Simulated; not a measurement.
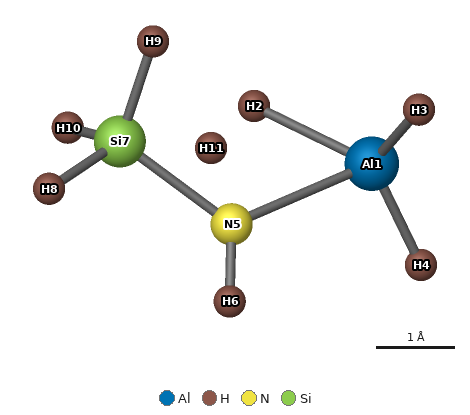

*The structure as given in the input (ball-and-stick view, seen at a tilt; atoms are numbered from 1 in the order of the input). Sticks mark near contacts.*

Bond lengths as drawn: Al–H 1.56 to 1.91 Å, Al–N 2.22 Å, H–N 1.06 Å, H–Si 1.46 Å and N–Si 1.82 Å.

**Run report: AlSiNH$_{8}$, geometry relaxation (part 1 of 2)**

AlSiNH$_{8}$, computed with RHF/def2-SVP.

The input holds or restrains some coordinates. It belongs to a series of runs on one base structure; here: pulled along the bonds that form and break, towards end B. Figures and captions count atoms from 1; the log counts them from 0 in places.

## Output
```
The last accepted step is kept in [file] (removed where the run ends without a failure and the disk answers)
Engine: dft, aarch64-unknown-linux-gnu
Functional definition: HF
  exchange = exact_x
  correlation = 0
946 factors; integrals over basis functions are off by at most 6.3e-4 eV
mean field evaluation 1: about -16040.5518 eV, gradient 3.5e1 eV
mean field evaluation 2: about -16040.5855 eV, gradient 3.5e1 eV
mean field evaluation 4: about -16043.9214 eV, gradient 3.3e0 eV
mean field evaluation 8: about -16043.9731 eV, gradient 1.1e-1 eV
mean field -16043.97323554 eV, -589.6051414105 hartree, gradient 2.3e-5 eV, S^2 0.000000; 0 other end points of the search recorded, 0 dependent functions left out
the calculation of the forces begins
reference -16043.97323554 eV, -589.6051414105 hartree; 21, 21 occupied and 69, 69 virtual orbitals, 946 factors
relax step   1: F+E_penalty+E_count = -16043.97323554 eV  Δ(F+E_penalty+E_count) = +0.000e0 eV  max|allowed force component| = 4.368e0 eV/Å  E_restraint = 21.42097857 eV  max|allowed force component, restraints' pulls added| = 2.815e1 eV/Å  Δτ_max = 0.0000 Å  (34 SCF iters, accepted)
  distance Al 0 - N 4 = 2.2200 Å
  distance H 10 - H 1 = 1.0305 Å
  distance Al 0 - H 1 = 1.9100 Å
  distance H 10 - N 4 = 1.5684 Å
these checks for a lower state are left out or cut short: starts, cluster_reference, orbital_swaps, neighbouring_geometries, increment
946 factors; integrals over basis functions are off by at most 6.3e-4 eV
mean field evaluation 16: about -16045.1368 eV, gradient 8.0e-3 eV
mean field -16045.13682637 eV, -589.6479025848 hartree, gradient 1.7e-5 eV, S^2 0.000000; 0 other end points of the search recorded, 0 dependent functions left out
[... from here on the field's lines of each further geometry are left out, up to the last ...]
relax step   2: F+E_penalty+E_count = -16045.13682637 eV  Δ(F+E_penalty+E_count) = -1.164e0 eV  max|allowed force component| = 5.205e0 eV/Å  E_restraint = 7.98326755 eV  max|allowed force component, restraints' pulls added| = 1.667e1 eV/Å  Δτ_max = 0.1944 Å  (32 SCF iters, accepted)
relax step   3: F+E_penalty+E_count = -16046.07234720 eV  Δ(F+E_penalty+E_count) = -9.355e-1 eV  max|allowed force component| = 4.576e0 eV/Å  E_restraint = 1.67726957 eV  max|allowed force component, restraints' pulls added| = 8.299e0 eV/Å  Δτ_max = 0.1949 Å  (30 SCF iters, accepted)
relax step   4: F+E_penalty+E_count = -16046.96499027 eV  Δ(F+E_penalty+E_count) = -8.926e-1 eV  max|allowed force component| = 2.803e0 eV/Å  E_restraint = 0.06633681 eV  max|allowed force component, restraints' pulls added| = 2.168e0 eV/Å  Δτ_max = 0.1947 Å  (28 SCF iters, accepted)
relax step   5: F+E_penalty+E_count = -16047.48028317 eV  Δ(F+E_penalty+E_count) = -5.153e-1 eV  max|allowed force component| = 1.782e0 eV/Å  E_restraint = 0.08198747 eV  max|allowed force component, restraints' pulls added| = 9.165e-1 eV/Å  Δτ_max = 0.1947 Å  (29 SCF iters, accepted)
relax step   6: F+E_penalty+E_count = -16047.63111255 eV  Δ(F+E_penalty+E_count) = -1.508e-1 eV  max|allowed force component| = 1.496e0 eV/Å  E_restraint = 0.09478880 eV  max|allowed force component, restraints' pulls added| = 5.863e-1 eV/Å  Δτ_max = 0.1977 Å  (28 SCF iters, accepted)
relax step   7: F+E_penalty+E_count = -16047.70162399 eV  Δ(F+E_penalty+E_count) = -7.051e-2 eV  max|allowed force component| = 1.362e0 eV/Å  E_restraint = 0.09631024 eV  max|allowed force component, restraints' pulls added| = 3.991e-1 eV/Å  Δτ_max = 0.1996 Å  (28 SCF iters, accepted)
relax step   8: F+E_penalty+E_count = -16047.78296199 eV  Δ(F+E_penalty+E_count) = -8.134e-2 eV  max|allowed force component| = 1.540e0 eV/Å  E_restraint = 0.09071447 eV  max|allowed force component, restraints' pulls added| = 2.468e-1 eV/Å  Δτ_max = 0.2000 Å  (28 SCF iters, accepted)
relax step   9: F+E_penalty+E_count = -16047.82626144 eV  Δ(F+E_penalty+E_count) = -4.330e-2 eV  max|allowed force component| = 1.506e0 eV/Å  E_restraint = 0.09218993 eV  max|allowed force component, restraints' pulls added| = 2.079e-1 eV/Å  Δτ_max = 0.2000 Å  (28 SCF iters, accepted)
relax step  10: F+E_penalty+E_count = -16047.84171475 eV  Δ(F+E_penalty+E_count) = -1.545e-2 eV  max|allowed force component| = 1.607e0 eV/Å  E_restraint = 0.08775892 eV  max|allowed force component, restraints' pulls added| = 5.496e-2 eV/Å  Δτ_max = 0.2000 Å  (29 SCF iters, accepted)
relax step  11: F+E_penalty+E_count = -16047.86858114 eV  Δ(F+E_penalty+E_count) = -2.687e-2 eV  max|allowed force component| = 1.206e0 eV/Å  E_restraint = 0.15083084 eV  max|allowed force component, restraints' pulls added| = 2.224e0 eV/Å  Δτ_max = 0.1945 Å  (29 SCF iters, rejected (line search))
relax step  12: F+E_penalty+E_count = -16047.85563644 eV  Δ(F+E_penalty+E_count) = -1.392e-2 eV  max|allowed force component| = 1.205e0 eV/Å  E_restraint = 0.10267130 eV  max|allowed force component, restraints' pulls added| = 7.130e-1 eV/Å  Δτ_max = 0.0957 Å  (30 SCF iters, rejected (line search))
relax step  13: F+E_penalty+E_count = -16047.84481953 eV  Δ(F+E_penalty+E_count) = -3.105e-3 eV  max|allowed force component| = 1.581e0 eV/Å  E_restraint = 0.08779510 eV  max|allowed force component, restraints' pulls added| = 6.504e-2 eV/Å  Δτ_max = 0.0466 Å  (30 SCF iters, accepted)
relax step  14: F+E_penalty+E_count = -16047.85224405 eV  Δ(F+E_penalty+E_count) = -7.425e-3 eV  max|allowed force component| = 1.465e0 eV/Å  E_restraint = 0.09216073 eV  max|allowed force component, restraints' pulls added| = 3.094e-1 eV/Å  Δτ_max = 0.0975 Å  (29 SCF iters, accepted)
relax step  15: F+E_penalty+E_count = -16047.85409268 eV  Δ(F+E_penalty+E_count) = -1.849e-3 eV  max|allowed force component| = 1.439e0 eV/Å  E_restraint = 0.09301802 eV  max|allowed force component, restraints' pulls added| = 3.388e-1 eV/Å  Δτ_max = 0.0751 Å  (30 SCF iters, accepted)
the calculation of the forces begins
reference -16047.84939915 eV, -589.7475877957 hartree; 21, 21 occupied and 69, 69 virtual orbitals, 946 factors
relax step  16: F+E_penalty+E_count = -16047.84939915 eV  Δ(F+E_penalty+E_count) = +4.694e-3 eV  max|allowed force component| = 1.600e0 eV/Å  E_restraint = 0.08608690 eV  max|allowed force component, restraints' pulls added| = 2.513e-2 eV/Å  Δτ_max = 0.0217 Å  (24 SCF iters, accepted)
  distance Al 0 - N 4 = 1.8697 Å
  distance H 10 - H 1 = 0.7143 Å
  distance Al 0 - H 1 = 2.7616 Å
  distance H 10 - N 4 = 2.2761 Å
946 factors; integrals over basis functions are off by at most 6.4e-4 eV
mean field evaluation 128: about -16047.8494 eV, gradient 2.0e-5 eV
```

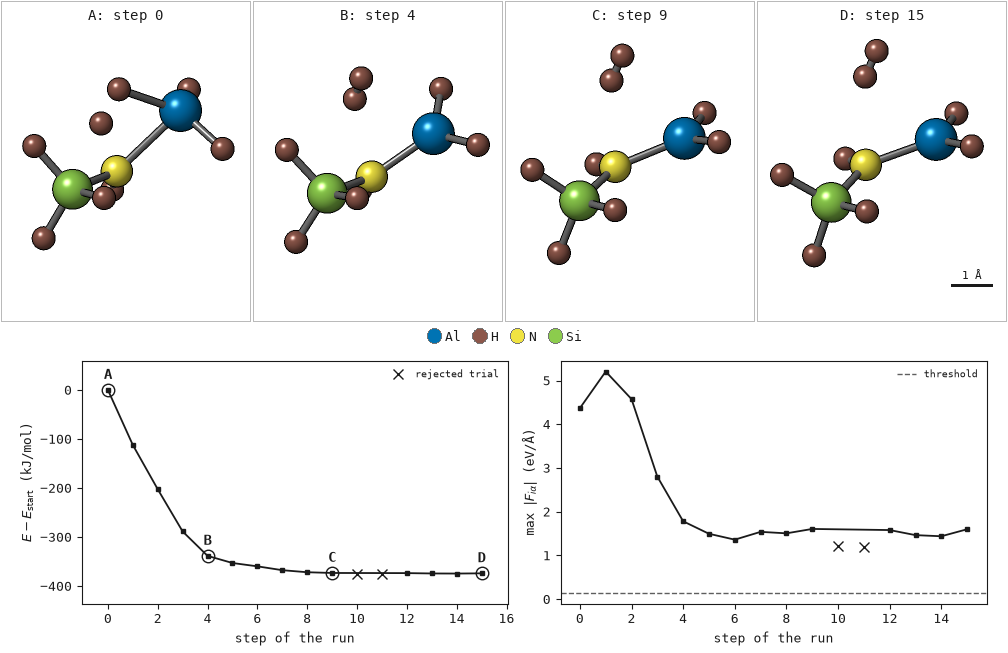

*Frames of the restrained relaxation (ball-and-stick view, seen at a tilt) above the curves, on which the letters mark them (the first geometry is step 0 here and step 1 in the log).*

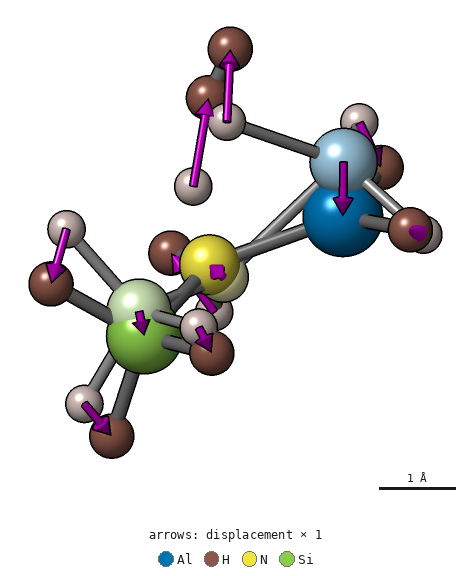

*Start (faint) and end (solid) with the displacements as pink arrows, at true length (ball-and-stick view, seen at a tilt). The two geometries are laid on each other by the best rigid fit.*

Over 15 geometry steps the energy falls by 374.0 kJ/mol. Largest force component: 4.4 eV/Å at the start, 1.6 eV/Å at the end. The line search rejected the trial steps at points 10, 11 (counted from 0) and went back. The largest move after the best rigid fit is that of H11, 1.20 Å. By element the largest moves are H 1.20 Å, Al 0.74 Å, Si 0.34 Å, N 0.30 Å. Among the contacts that change: Al1–H2 1.910 → 2.762 Å, Al1–N5 2.220 → 1.870 Å, H2–H11 1.030 → 0.714 Å, N5–Si7 1.820 → 1.730 Å. New bonds form: H2–H11 (1.03 → 0.71 Å). Among the angles that change: H3–Al1–N5 97.0° → 118.7°, H4–Al1–N5 101.2° → 117.3°, Al1–N5–Si7 120.0° → 131.7°. (Atoms are counted from 1 in the order of the input.)

```
mean field -16047.84939915 eV, -589.7475877957 hartree, gradient 1.3e-5 eV, S^2 0.000000; 1 other end points of the search recorded, 0 dependent functions left out
the calculation of the forces begins
reference -16047.84939915 eV, -589.7475877957 hartree; 21, 21 occupied and 69, 69 virtual orbitals, 946 factors
Total energy: -16047.84939915 eV, -589.7475877957 hartree
Atom 0 at     0.241638    -0.611465    -0.264010 Å, force    -0.119851    -1.130780     0.970696 eV/Å
Atom 1 at    -0.775711     0.643276     1.975869 Å, force    -0.361725     1.599868     0.078878 eV/Å
Atom 2 at     1.624993     0.124123    -0.390136 Å, force    -0.000754    -0.000495     0.001349 eV/Å
Atom 3 at    -1.015510    -0.280393    -1.150922 Å, force    -0.001124     0.002732    -0.000692 eV/Å
Atom 4 at     0.071263    -1.992754     0.984455 Å, force     0.301044     0.688875    -1.210902 eV/Å
Atom 5 at    -0.845731    -2.408378     1.012594 Å, force    -0.012207    -0.005257     0.001282 eV/Å
Atom 6 at     1.235385    -2.790426     1.985050 Å, force     0.004568    -0.003527     0.002046 eV/Å
Atom 7 at     1.371930    -4.235369     1.664551 Å, force     0.000537     0.000645    -0.001494 eV/Å
Atom 8 at     2.550991    -2.137591     1.782036 Å, force    -0.004369     0.002221    -0.000724 eV/Å
Atom 9 at     0.888215    -2.706733     3.428865 Å, force    -0.000950    -0.000436    -0.003925 eV/Å
Atom 10 at    -0.623263    -0.054190     1.954048 Å, force     0.194831    -1.153845     0.163485 eV/Å
Dipole moment:    -0.198753     0.021723    -0.081788 e Å
```

## Trajectory as extended XYZ (Å, eV, eV/Å), 16 frames, from step=1 to step=16
```
11
Properties=species:S:1:pos:R:3:forces:R:3 step=1 energy=-16043.97324
Al    0.0000    0.0000    0.0000    0.3693  -4.3678   0.4946
H     0.0000    0.0000    1.9100    0.3117  -0.8971  -0.1564
H     1.3510    0.0000   -0.7800    0.3704   1.0589   0.2379
H    -1.3510    0.0000   -0.7800   -0.4237   0.7682   0.3712
N     0.0928   -2.1047    0.7000    0.7624   0.7900   0.9272
H    -0.4256   -2.8627    0.1705    0.7900   1.5135   1.7097
Si    1.0589   -2.5287    2.1830   -0.2398  -1.6823  -2.5633
H     1.2431   -3.9756    2.2474    0.0578  -0.4394   0.2064
H     2.3629   -1.8752    2.1185    0.3362   0.2847   0.1665
H     0.3468   -2.0760    3.3745   -0.0671   0.1531   0.5922
H     0.0453   -1.0270    1.8385   -2.2673   2.8180  -1.9859
11
Properties=species:S:1:pos:R:3:forces:R:3 step=2 energy=-16045.13683
Al    0.0064   -0.1219   -0.1429    0.1878  -5.2051   0.9187
H     0.0057   -0.0537    2.0959    0.1281  -0.5998  -0.1595
H     1.3667    0.0119   -0.7862    0.9598   1.2228  -0.0718
H    -1.3656    0.0081   -0.7835   -0.8585   0.8852   0.0303
N     0.1210   -2.1128    0.6089    0.8364   1.2456   1.2705
H    -0.4281   -2.8608    0.1767    0.4605   0.5624   0.5346
Si    1.0481   -2.5353    2.1477   -0.8772  -0.6877  -2.6524
H     1.2432   -3.9809    2.2489    0.0345  -0.4147   0.0596
H     2.3636   -1.8738    2.1200    0.1416   0.1781   0.1051
H     0.3487   -2.0763    3.3742    0.0436  -0.1123   0.0815
H     0.0145   -0.8544    1.9226   -1.0567   2.9257  -0.1167
11
Properties=species:S:1:pos:R:3:forces:R:3 step=3 energy=-16046.07235
Al    0.0116   -0.2768   -0.2609    0.1475  -4.5755   0.9199
H     0.0010   -0.0485    2.2283    0.0427   3.0434   0.7665
H     1.3879    0.0356   -0.7890    0.8973   1.1286  -0.1227
H    -1.3834    0.0252   -0.7849   -0.7346   0.7334  -0.0796
N     0.1444   -2.1246    0.5300    1.3279   1.7667   1.8715
H    -0.4251   -2.8635    0.1709   -0.2290  -0.2035  -0.0319
Si    1.0320   -2.5400    2.1063   -0.7258  -0.1601  -2.1566
H     1.2430   -3.9865    2.2467   -0.0384  -0.3022  -0.1170
H     2.3617   -1.8731    2.1202   -0.1304   0.0674  -0.0370
H     0.3507   -2.0823    3.3683    0.0641  -0.2985  -0.3816
H     0.0003   -0.7154    2.0465   -0.6215  -1.1996  -0.6315
11
Properties=species:S:1:pos:R:3:forces:R:3 step=4 energy=-16046.96499
Al    0.0229   -0.4528   -0.3435    0.2876  -2.3022   0.5621
H    -0.0022    0.0335    2.3321    0.1056   2.8032   0.7636
H     1.4153    0.0867   -0.7858    0.0725   0.5513   0.0372
H    -1.3995    0.0507   -0.7818    0.0198   0.1463   0.0295
N     0.1758   -2.1435    0.5151    0.6769   0.8284   1.1654
H    -0.4301   -2.8727    0.1796   -0.0898  -0.0580   0.1402
Si    1.0288   -2.5548    2.0651   -0.3245   0.0708  -1.1421
H     1.2403   -4.0018    2.2325   -0.0437  -0.2407  -0.2472
H     2.3538   -1.8701    2.1121   -0.1858  -0.0256  -0.1437
H     0.3513   -2.1033    3.3388    0.0247  -0.3478  -0.5365
H    -0.0323   -0.6219    2.1184   -0.5432  -1.4256  -0.6285
```

Cost: the run behind this (11 atoms in its input) needed 27 s (wall time) on one thread of Arm Neoverse V1, with a peak memory of 0.15 GiB. Launch command: `dft run input.yaml --threads 1 --pin off --max-ram 2048MiB --backend cpu --events-out ev --progress --plain --runs-dir out`. The host was shared, and the program was a development build.
